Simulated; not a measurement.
# GaAs/InP: band offsets and transmission through a thin layer

Is the second crystal in GaAs/InP a barrier for electrons, for holes, or both? The lead is GaAs zinc blende(111) and the layer set into it InP zinc blende(111), on a common net of side 4.214 Å (+3.6 % and +0.0 % against typed lattice constants near PBE's). Layer spacings come from each crystal relaxed along the normal on that net, and the joins take bond lengths estimated from both crystals. The first steps treat the bulk crystals alone. r2SCAN has lattice constants of its own, so the true strain differs.

Main program and level: unnamed code; r2SCAN DFT, plane waves, PAW files, in the first sound run; inputs show where later runs differ.

### 1. The structure

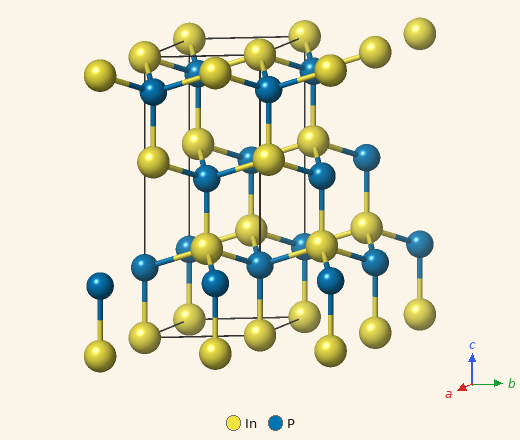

The starting structure, seen slightly off an axis (indium yellow, phosphorus blue). 2×2×1 cells are drawn. Bonds to atoms that aren't drawn are left out. Some periodic images of atoms are drawn too.

### 2. Relaxing along the normal, strain -0.0001, crystal InP zinc blende(111)

The crystal is held to the common net and relaxed along the normal.

File input.yaml:

```yaml
crystal:
  lattice:
    - [4.214, 0.0, 0.0]
    - [-2.107, 3.6494310515, 0.0]
    - [0.0, 0.0, 10.323633939]
  atoms:
    - { symbol: In, position: [0.0, 0.0, 0.0] }
    - { symbol: P, position: [0.0, 0.0, 0.25] }
    - { symbol: In, position: [0.3333333333, 0.6666666667, 0.3333333333] }
    - { symbol: P, position: [0.3333333333, 0.6666666667, 0.5833333333] }
    - { symbol: In, position: [0.6666666667, 0.3333333333, 0.6666666667] }
    - { symbol: P, position: [0.6666666667, 0.3333333333, 0.9166666667] }
kpoints:
  mp_grid: { grid: [6, 6, 4] }
scf:
  occupations: { method: fixed }
  max_iter: 120
hamiltonian:
  xc: r2scan
output: {}
relax:
  f_tol: 0.01
  max_steps: 40
  cell: { fix: [a, b, angles] }
```

On the command line:

```bash
$ dft run input.yaml --threads 4 --pin off --max-ram 10240MiB --backend cpu --events-out ev --progress --plain --runs-dir out
```

Numbers of over 12 decimals in the logs are rounded to 6 here.

Output:

```text
Engine: dft, aarch64-unknown-linux-gnu
Pseudopotentials: kind: paw
Pseudopotential: In, paw, valence charge 13, recommended cutoff 500 eV (meta_gga), In.paw
Pseudopotential: P, paw, valence charge 5, recommended cutoff 500 eV (meta_gga), P.paw
Functional definition: r2SCAN
  parameter k0 = 0.174
  parameter k1 = 0.065
  parameter a1 = 4.9479
  exchange = r2scan_x(k0 = k0, k1 = k1, a1 = a1)
  correlation = r2scan_c
Crystal: 6 atoms, lattice volume = 158.764 Å³
Basis set: ecut = 500 eV, 4075 PW (Γ), exchange–correlation on 128×128×320 points (64 copies of the dense FFT grid, shifted against one another)
Bands: 33, of which v1, the nominal top of the filled ones, is band 27 counted from 1 (26 counted from 0)
Symmetry: 18 space group operations
Space group: R3m (ITA 160), of the structure as read, at distance tolerance 5.4e-5 Å
k-points: 24 of 144 (time reversal used)
Non-local potential: In, projectors of the file, l = 0: 2, l = 1: 2, l = 2: 2, l = 3: 2
Non-local potential: P, projectors of the file, l = 0: 2, l = 1: 2, l = 2: 2
PAW form: soft (Blöchl's): semilocal exchange-correlation on the pseudo side does not see the compensation charge
PAW frozen core: In, regenerated for the run's functional (the file was generated under x = pbe(κ = 0.804, μ = 0.219515), c = pbe(β = 0.066725))
PAW frozen core: P, regenerated for the run's functional (the file was generated under x = pbe(κ = 0.804, μ = 0.219515), c = pbe(β = 0.066725))
PAW one-centre angular grid: In, 590 points (default); XC on 289 of its mesh's 2783 points in the sphere
PAW one-centre angular grid: P, 302 points (default); XC on 160 Gauss nodes
Initial density: superposition of atomic densities (neutral atoms: chi_scale 0, normalization atom), corrected by the library's trained network
Initial wavefunctions: pseudopotential atomic-orbital guess
Functional: x = r2scan, c = r2scan; τ floored in thin density (d = 2e-4 eV/Å³)
SCF iter   1: F=—  HF=-19115.161791 eV  |F-HF|=—  |Δ(HF+E_count)|=         —  Δρ=6.53e-3  dr2=5.24e-2  dr2_τ=2.83e-2  ethr=1.77e-3  ⟨swp⟩=5.2  Hψ=3285  notcnv=0  defer=70
preconditioner: auto → Resta (q_TF=auto, 2.279 Å⁻¹)  ε∞=3.4  [insulator: Δε(μ)=0.814 eV  Ē_g=13.877 eV  n_scr=36 (ndim 8)  ℏωp=21.7 eV  f_vac=0.028  ε∞_Penn≈3.4]
SCF iter   2: F=—  HF=-19115.179468 eV  |F-HF|=—  |Δ(HF+E_count)|=   1.77e-2  Δρ=2.52e-3  dr2=6.70e-3  dr2_τ=2.82e-4  ethr=9.69e-5  ⟨swp⟩=3.2  Hψ=1752  notcnv=0  defer=90
SCF iter   3: F=—  HF=-19115.179841 eV  |F-HF|=—  |Δ(HF+E_count)|=   3.73e-4  Δρ=8.53e-4  dr2=1.03e-3  dr2_τ=2.47e-5  ethr=1.24e-5  ⟨swp⟩=2.8  Hψ=1254  notcnv=0  defer=65
automatic band count: iteration 3 solves 32 bands in place of 33: the levels show a gap, and the empty bands left out lie too high to hold charge; the band table lists the bands solved (type scf.n_extra_bands for more)
SCF iter   4: F=—  HF=-19115.180062 eV  |F-HF|=—  |Δ(HF+E_count)|=   2.21e-4  Δρ=9.66e-5  dr2=2.19e-5  dr2_τ=4.46e-7  ethr=1.91e-6  ⟨swp⟩=2.5  Hψ=1138  notcnv=0  defer=65
SCF iter   5: F=—  HF=-19115.180127 eV  |F-HF|=—  |Δ(HF+E_count)|=   6.46e-5  Δρ=2.62e-5  dr2=9.54e-7  dr2_τ=5.66e-8  ethr=4.05e-8  ⟨swp⟩=2.0  Hψ=1391  notcnv=0  defer=62
SCF iter   6: F=-19115.180127 eV  HF=-19115.180127 eV  |F-HF|=2.30e-8  |Δ(HF+E_count)|=   1.38e-8  Δρ=6.58e-6  dr2=7.80e-8  dr2_τ=5.37e-9  ethr=1.85e-10  ⟨swp⟩=6.0  Hψ=3097  notcnv=0
SCF 1 converged in 6 iterations: F = -19115.180127 eV  dr2 = 7.80e-8
  greatest PAW one-centre occupation: 0.981 electrons in one spin orbital (limit 2), on the In atom at site 4 (counted from 0), in its partial waves of l = 2
relax step   1: F+E_penalty+E_count = -19115.18012688 eV  Δ(F+E_penalty+E_count) = +0.000e0 eV  max|allowed force component| = 1.463e-3 eV/Å  Δτ_max = 0.0000 Å  P = -1.719 GPa  Ω = 158.764 Å³  fix = [a, b, alpha, beta, gamma]  reactions: a -1.693, b -1.693 GPa  (6 SCF iters, dr2 threshold 1.00e-7 eV, accepted)
Crystal: 6 atoms, lattice volume = 155.407 Å³
Basis set: ecut = 500 eV, 3979 PW (Γ), exchange–correlation on 128×128×320 points (64 copies of the dense FFT grid, shifted against one another)
Initial density: handed on by an earlier stage of this run
Initial wavefunctions: those handed on with the density
iter 1 solved again at ethr=5.65e-6 eV; its pass at ethr=3.10e-3 eV (dr2=3.05e-3 eV) is discarded
SCF iter   1: F=—  HF=-19115.143219 eV  |F-HF|=—  |Δ(HF+E_count)|=         —  Δρ=1.51e-3  dr2=3.22e-3  dr2_τ=2.41e-2  ethr=5.65e-6  ⟨swp⟩=3.0  Hψ=4080  notcnv=0  defer=46
automatic band count: iteration 1 solves 31 bands in place of 33: the levels show a gap, and the empty bands left out lie too high to hold charge; the band table lists the bands solved (type scf.n_extra_bands for more)
preconditioner: auto → Resta (q_TF=auto, 2.288 Å⁻¹)  ε∞=3.7  [insulator: Δε(μ)=0.880 eV  Ē_g=13.359 eV  n_scr=36 (ndim 8)  ℏωp=21.9 eV  f_vac=0.013  ε∞_Penn≈3.7]
SCF iter   2: F=—  HF=-19115.190183 eV  |F-HF|=—  |Δ(HF+E_count)|=   4.70e-2  Δρ=9.92e-4  dr2=2.11e-3  dr2_τ=2.06e-5  ethr=5.65e-6  ⟨swp⟩=4.2  Hψ=1693  notcnv=0  defer=42
SCF iter   3: F=—  HF=-19115.189961 eV  |F-HF|=—  |Δ(HF+E_count)|=   2.22e-4  Δρ=3.71e-4  dr2=2.56e-4  dr2_τ=8.83e-6  ethr=3.90e-6  ⟨swp⟩=2.0  Hψ=1041  notcnv=0  defer=42
SCF iter   4: F=—  HF=-19115.190062 eV  |F-HF|=—  |Δ(HF+E_count)|=   1.00e-4  Δρ=1.36e-4  dr2=4.34e-5  dr2_τ=1.04e-6  ethr=4.73e-7  ⟨swp⟩=2.8  Hψ=1379  notcnv=0  defer=41
SCF iter   5: F=—  HF=-19115.190063 eV  |F-HF|=—  |Δ(HF+E_count)|=   1.63e-6  Δρ=3.19e-5  dr2=2.53e-6  dr2_τ=4.77e-8  ethr=8.03e-8  ⟨swp⟩=2.2  Hψ=1133  notcnv=0  defer=41
SCF iter   6: F=—  HF=-19115.190064 eV  |F-HF|=—  |Δ(HF+E_count)|=   3.66e-7  Δρ=1.87e-5  dr2=6.41e-7  dr2_τ=1.20e-8  ethr=1.11e-9  ⟨swp⟩=5.3  Hψ=3014  notcnv=0
SCF iter   7: F=-19115.190064 eV  HF=-19115.190064 eV  |F-HF|=4.48e-8  |Δ(HF+E_count)|=   4.51e-8  Δρ=8.53e-6  dr2=1.72e-7  dr2_τ=1.65e-9  ethr=1.11e-9  ⟨swp⟩=4.3  Hψ=2365  notcnv=0
SCF 2 converged in 7 iterations: F = -19115.190064 eV  dr2 = 1.72e-7
relax step   2: F+E_penalty+E_count = -19115.19006373 eV  Δ(F+E_penalty+E_count) = -9.937e-3 eV  max|allowed force component| = 2.005e-2 eV/Å  Δτ_max = 0.0135 Å  P = -0.368 GPa  Ω = 155.407 Å³  energy of the carried Pulay correction = +3.011e-4 eV  fix = [a, b, alpha, beta, gamma]  reactions: a -0.948, b -0.948 GPa  (7 SCF iters, dr2 threshold 6.00e-7 eV, accepted)
Crystal: 6 atoms, lattice volume = 156.509 Å³
Basis set: ecut = 500 eV, 4039 PW (Γ), exchange–correlation on 128×128×320 points (64 copies of the dense FFT grid, shifted against one another)
iter 1 solved again at ethr=7.47e-7 eV; its pass at ethr=3.10e-3 eV (dr2=4.03e-4 eV) is discarded
SCF iter   1: F=—  HF=-19115.187586 eV  |F-HF|=—  |Δ(HF+E_count)|=         —  Δρ=5.53e-4  dr2=4.07e-4  dr2_τ=3.07e-3  ethr=7.47e-7  ⟨swp⟩=3.1  Hψ=4048  notcnv=0  defer=42
automatic band count: iteration 1 solves 31 bands in place of 33: the levels show a gap, and the empty bands left out lie too high to hold charge; the band table lists the bands solved (type scf.n_extra_bands for more)
preconditioner: auto → Resta (q_TF=auto, 2.285 Å⁻¹)  ε∞=3.7  [insulator: Δε(μ)=0.895 eV  Ē_g=13.338 eV  n_scr=36 (ndim 8)  ℏωp=21.8 eV  f_vac=0.018  ε∞_Penn≈3.7]
SCF iter   2: F=—  HF=-19115.192977 eV  |F-HF|=—  |Δ(HF+E_count)|=   5.39e-3  Δρ=3.50e-4  dr2=2.69e-4  dr2_τ=3.09e-6  ethr=7.47e-7  ⟨swp⟩=3.2  Hψ=1602  notcnv=0  defer=41
SCF iter   3: F=—  HF=-19115.192947 eV  |F-HF|=—  |Δ(HF+E_count)|=   3.02e-5  Δρ=1.47e-4  dr2=4.17e-5  dr2_τ=1.03e-6  ethr=4.98e-7  ⟨swp⟩=2.0  Hψ=948  notcnv=0  defer=41
SCF iter   4: F=—  HF=-19115.192952 eV  |F-HF|=—  |Δ(HF+E_count)|=   5.68e-6  Δρ=2.89e-5  dr2=1.66e-6  dr2_τ=5.48e-8  ethr=7.73e-8  ⟨swp⟩=2.3  Hψ=1155  notcnv=0  defer=41
SCF iter   5: F=-19115.192953 eV  HF=-19115.192953 eV  |F-HF|=2.89e-8  |Δ(HF+E_count)|=   9.37e-7  Δρ=9.34e-6  dr2=1.82e-7  dr2_τ=4.12e-9  ethr=1.11e-9  ⟨swp⟩=5.1  Hψ=3002  notcnv=0
SCF 3 converged in 5 iterations: F = -19115.192953 eV  dr2 = 1.82e-7
relax step   3: F+E_penalty+E_count = -19115.19295322 eV  Δ(F+E_penalty+E_count) = -2.889e-3 eV  max|allowed force component| = 8.393e-3 eV/Å  Δτ_max = 0.0051 Å  P = -0.827 GPa  Ω = 156.509 Å³  energy of the carried Pulay correction = +2.015e-4 eV  fix = [a, b, alpha, beta, gamma]  reactions: a -1.217, b -1.217 GPa  (5 SCF iters, dr2 threshold 6.00e-7 eV, accepted)
Basis set: ecut = 500 eV, 4039 PW (Γ), exchange–correlation on 128×128×300 points (64 copies of the dense FFT grid, shifted against one another)
Initial wavefunctions: pseudopotential atomic-orbital guess (no wavefunctions were taken with the density)
iter 1 solved again at ethr=4.37e-8 eV; its pass at ethr=3.10e-3 eV (dr2=2.36e-5 eV) is discarded
SCF iter   1: F=—  HF=-19115.192744 eV  |F-HF|=—  |Δ(HF+E_count)|=         —  Δρ=1.37e-5  dr2=2.03e-7  dr2_τ=1.60e-7  ethr=4.37e-8  ⟨swp⟩=4.5  Hψ=5762  notcnv=0  defer=93
preconditioner: auto → Resta (q_TF=auto, 2.285 Å⁻¹)  ε∞=3.5  [insulator: Δε(μ)=0.891 eV  Ē_g=13.850 eV  n_scr=36 (ndim 8)  ℏωp=21.8 eV  f_vac=0.017  ε∞_Penn≈3.5]
SCF iter   2: F=—  HF=-19115.192758 eV  |F-HF|=—  |Δ(HF+E_count)|=   1.38e-5  Δρ=7.29e-6  dr2=4.89e-8  dr2_τ=6.53e-9  ethr=3.77e-10  ⟨swp⟩=3.4  Hψ=1614  notcnv=0  defer=88
SCF iter   3: F=—  HF=-19115.192758 eV  |F-HF|=—  |Δ(HF+E_count)|=   8.00e-8  Δρ=1.71e-6  dr2=5.31e-9  dr2_τ=2.17e-10  ethr=9.06e-11  ⟨swp⟩=2.0  Hψ=1039  notcnv=0  defer=88
SCF iter   4: F=—  HF=-19115.192758 eV  |F-HF|=—  |Δ(HF+E_count)|=   5.87e-9  Δρ=3.73e-7  dr2=1.43e-10  dr2_τ=1.87e-11  ethr=9.82e-12  ⟨swp⟩=3.0  Hψ=1599  notcnv=0  defer=88
SCF iter   5: F=-19115.192758 eV  HF=-19115.192758 eV  |F-HF|=3.64e-12  |Δ(HF+E_count)|=  2.00e-10  Δρ=6.13e-8  dr2=4.37e-12  dr2_τ=1.10e-12  ethr=1.00e-12  ⟨swp⟩=5.0  Hψ=3051  notcnv=0
SCF 4 converged in 5 iterations: F = -19115.192758 eV  dr2 = 4.37e-12
relax step   4: F+E_penalty+E_count = -19115.19275771 eV  Δ(F+E_penalty+E_count) = +1.955e-4 eV  max|allowed force component| = 8.412e-3 eV/Å  Δτ_max = 0.0000 Å  P = -0.828 GPa  Ω = 156.509 Å³  fix = [a, b, alpha, beta, gamma]  reactions: a -1.218, b -1.218 GPa  stress off target by 4.78e-2 GPa on what of the cell is left free  SCF on the basis re-selected at this cell (its energy is not comparable with the rows above)  (5 SCF iters)
basis re-selected at this cell: Δ(F+E_penalty+E_count) = +1.955e-4 eV, ΔP = -0.001 GPa vs the last step (what re-selecting the basis moved, of the pressure what is left beyond the Pulay correction that the steps carried, after the strain that the cell walked since its last selection, with what the two solves' SCF thresholds leave and, on support functions, any second-order correction that the steps lacked; it is no measure of the basis error at this ecutwfc). The dense FFT grid was sized anew with the basis: this SCF ran on 32×32×75 points, the steps before it on 32×32×80, so part of this shift can come from that change (see relax.cell in the input reference). [rest of the remark cut]
SCF converged after 5 iterations
Free energy (F): -19115.192758 eV
Harris-Foulkes:  -19115.192758 eV  (|F-HF|=3.64e-12)
Internal energy: -19115.192758 eV  (E = F + TS)
E sigma→0 (E₀):  -19115.192758 eV
Fermi energy:    6.430618 eV
--- Per-component energies (eV) ---
  E_band       = -204.747751
  E_kinetic    = 936.818933
  E_local      = -4263.648866  (includes V_loc(G=0)·N_el)
  E_nonlocal   = 1204.399006
  E_hartree    = 1683.122990
  E_xc         = -775.702167
  E_vxc        = -511.907540  (∫ρ·V_xc dr)
  E_paw        = -14284.138489  (= ΣΔE_a)
  E_vpaw       = -967.267658  (= ΣTr[D̂ρ^β])
  E_aug_tail   = 0.000024  (compensation charges beyond the density's cutoff)
  E_vtau       = 30.612324  (kinetic-family band-sum trace: ∫τ·v_τ [+ j·A + Jᵃ·Aᵃ] dr)
  E_ewald      = -3618.668300
  E_core_change = 2.624111  (= ΣΔE_core)
  E_smearing   = -0.000000  (= −TS)
  E_closure    = 0.000000  (closes the sum)
  Σ components = -19115.192758   (vs F -19115.192758, Δ=0.00e0)
--- Forces (eV/Å), atoms counted from 1 ---
  atom   1  In    -0.00000000    -0.00000000     0.00841228
  atom   2  P      0.00000000    -0.00000000    -0.00841168
  atom   3  In     0.00000000    -0.00000000     0.00841228
  atom   4  P      0.00000000    -0.00000000    -0.00841168
  atom   5  In    -0.00000000    -0.00000000     0.00841228
  atom   6  P      0.00000000    -0.00000000    -0.00841168
  max |Σ_I F_I| component: 1.79e-6 eV/Å
--- Stress (GPa, compression-positive) ---
       -1.217540       0.000000      -0.000000
        0.000000      -1.217540       0.000000
       -0.000000       0.000000      -0.047794
  P = ⅓ Tr σ = -0.8276 GPa (-8.276 kbar)
--- Relaxed structure (3 steps of the walk, 3 accepted, 1 SCFs on fresh bases) ---
  F+E_penalty+E_count = -19115.19275771 eV   max|allowed force component| = 8.412e-3 eV/Å   (the final SCF, on the basis selected at the relaxed cell)
  cell:  # Å, volume = 156.5094 Å³
    - [4.214000, 0, 0]
    - [-2.107000, 3.649431, 0]
    - [0, 0, 10.177022]
  atoms:
    - { symbol: In, position: [1.4828309294044766e-19, 0, -0.000817776] }
    - { symbol: P, position: [-1.4828309294044773e-19, 0, 0.250818] }
    - { symbol: In, position: [0.333333, 0.666667, 0.332516] }
    - { symbol: P, position: [0.333333, 0.666667, 0.584151] }
    - { symbol: In, position: [0.666667, 0.333333, 0.665849] }
    - { symbol: P, position: [0.666667, 0.333333, 0.917484] }
```

Run time: 17 s. Hardware: 4 threads of Arm Neoverse V2, shared host; peak memory 0.75 GiB; 64 s of CPU time.

The steps of the relaxation:

```
step  energy less that of the first step (eV)  largest force component (eV/Å)  pressure (GPa)  volume (Å³)
   1                                   0.0000                          0.0015           -1.72       158.76
   2                                  -0.0099                          0.0201           -0.37       155.41
   3                                  -0.0128                          0.0084           -0.83       156.51
  4*                                  -0.0126                          0.0084           -0.83       156.51
```

Relaxation steps marked * repeat the geometry before them on a plane-wave basis chosen anew for their cell, so energy and pressure can jump there.

Forces are held to the 18 operations that the run works with; a distortion that breaks them can't arise in this run.

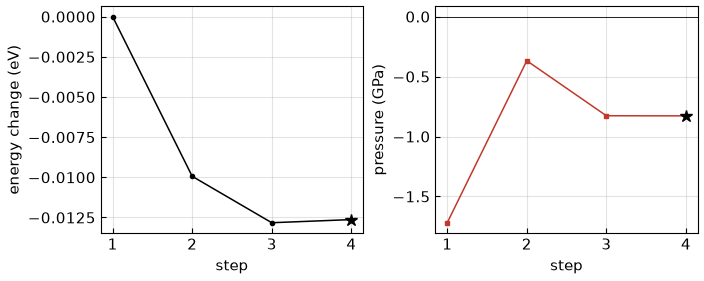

Energy and pressure along the relaxation. Stars mark steps on a basis chosen anew.

```
     cell as run  before   after  change
           a (Å)   4.214   4.214  -0.0 %
           b (Å)   4.214   4.214  -0.0 %
           c (Å)  10.324  10.177  -1.4 %
volume (Å³/atom)   26.46   26.08  -1.4 %
```

The relaxed structure:

```xyz
6
Lattice="4.2140 0.0000 0.0000 -2.1070 3.6494 0.0000 0.0000 0.0000 10.1770" Properties=species:S:1:pos:R:3 pbc="T T T"
In    0.0000    0.0000   -0.0083
P     0.0000    0.0000    2.5526
In    0.0000    2.4330    3.3840
P     0.0000    2.4330    5.9449
In    2.1070    1.2165    6.7764
P     2.1070    1.2165    9.3373
```

This step gave:

- free energy: -19115.1928 eV
- Fermi energy: 6.431 eV
- pressure: -0.8276 GPa

The relaxation ends with a largest force component of 0.0084 eV/Å.

### 3. Band edges, strain -0.0001, crystal InP zinc blende(111)

The band edges of this cell are searched, off the mesh as well.

File input.yaml:

```yaml
crystal:
  lattice:
    - [4.214, 0.0, 0.0]
    - [-2.107, 3.6494310515, 0.0]
    - [0.0, 0.0, 10.1770220373]
  atoms:
    - { symbol: In, position: [0.0, 0.0, -0.0008177765] }
    - { symbol: P, position: [0.0, 0.0, 0.2508177765] }
    - { symbol: In, position: [0.3333333333, 0.6666666667, 0.3325155569] }
    - { symbol: P, position: [0.3333333333, 0.6666666667, 0.5841511098] }
    - { symbol: In, position: [0.6666666667, 0.3333333333, 0.6658488902] }
    - { symbol: P, position: [0.6666666667, 0.3333333333, 0.9174844431] }
kpoints:
  mp_grid: { grid: [8, 8, 4] }
  band_path: { path: [VBM, CBM], npoints: 24 }
scf:
  occupations: { method: fixed }
  max_iter: 120
hamiltonian:
  xc: r2scan
output:
  eigenvalues: true
checkpoint:
  write: InP.run
  compress: false
  write_wavefunctions: false
```

Output:

```text
[...]
Crystal: 6 atoms, lattice volume = 156.509 Å³
Basis set: ecut = 500 eV, 4039 PW (Γ), exchange–correlation on 128×128×300 points (64 copies of the dense FFT grid, shifted against one another)
Bands: 33, of which v1, the nominal top of the filled ones, is band 27 counted from 1 (26 counted from 0)
Symmetry: 18 space group operations
[...]
k-points: 35 of 256 (time reversal used)
[...]
SCF iter   1: F=—  HF=-19115.185775 eV  |F-HF|=—  |Δ(HF+E_count)|=         —  Δρ=6.55e-3  dr2=5.29e-2  dr2_τ=2.97e-2  ethr=1.77e-3  ⟨swp⟩=5.4  Hψ=4781  notcnv=0  defer=102
[...]
SCF iter   6: F=-19115.205578 eV  HF=-19115.205578 eV  |F-HF|=2.71e-8  |Δ(HF+E_count)|=   2.63e-8  Δρ=6.52e-6  dr2=7.24e-8  dr2_τ=5.01e-9  ethr=1.85e-10  ⟨swp⟩=11.9  Hψ=5311  notcnv=0
SCF 1 converged in 6 iterations: F = -19115.205578 eV  dr2 = 7.24e-8
[...]
NSCF: frozen V_eff on 34 k-points
[...]
SCF converged after 6 iterations
Free energy (F): -19115.205578 eV
[...]
Internal energy: -19115.205578 eV  (E = F + TS)
E sigma→0 (E₀):  -19115.205578 eV
Fermi energy:    6.428513 eV
[...]
--- Band table (eV; the first three rows and the last of 35) ---
  k-point 0: bands = [... 23 lower, 5.5572, 6.3392, 6.3392, 6.4285, 7.3203, 8.1789, 8.1789, 10.7455, ... 2 higher]
  k-point 1: bands = [... 23 lower, 5.7791, 5.7791, 6.2511, 6.2511, 7.9256, 8.0528, 8.3344, 10.8817, ... 2 higher]
  k-point 2: bands = [... 23 lower, 6.0342, 6.0342, 6.0342, 6.0342, 8.0072, 8.3510, 8.3510, 11.1922, ... 2 higher]
  k-point 34: bands = [... 23 lower, 3.7354, 4.1545, 4.1545, 4.8022, 9.8674, 10.3835, 10.3835, 10.9459, ... 2 higher]
```

Elapsed: 19 s, on 4 threads; peak memory 0.74 GiB; 76 s of CPU time.

In the SCF lines HF is the Harris–Foulkes energy and dr2 the Hartree energy of the density residual, in eV; the loop may stop once dr2 is under the threshold and the program's other checks hold. Hψ counts applications of the Hamiltonian.

This step gave:

* free energy: -19115.2056 eV
* Fermi energy: 6.429 eV
* gap on the k-mesh: 0.8918 eV
* gap on path: 0.8918 eV, by band count; negative where bands overlap
* edge places on path: 0, 0 1/A along the path

Levels at VBM (eV): -4.54, -4.54, -0.87, -0.87, -0.87, -0.87, -0.09, -0.09, 0.00, 0.89, 1.75, 1.75, 4.32, 4.32, 4.47.

The searched edges give 0.892 eV, as on the mesh.

(Part 1 of 5 ends here.)

[Logs are printed without paths, hosts, clocks, repeated set-up lines and the standing remarks that a program may print on its own settings, such as how far it seeks lower states.]

[Hosts, paths, dates, database ids (printed as entryN), source tags and the programs' standing remarks are cut or masked in the printed files.]
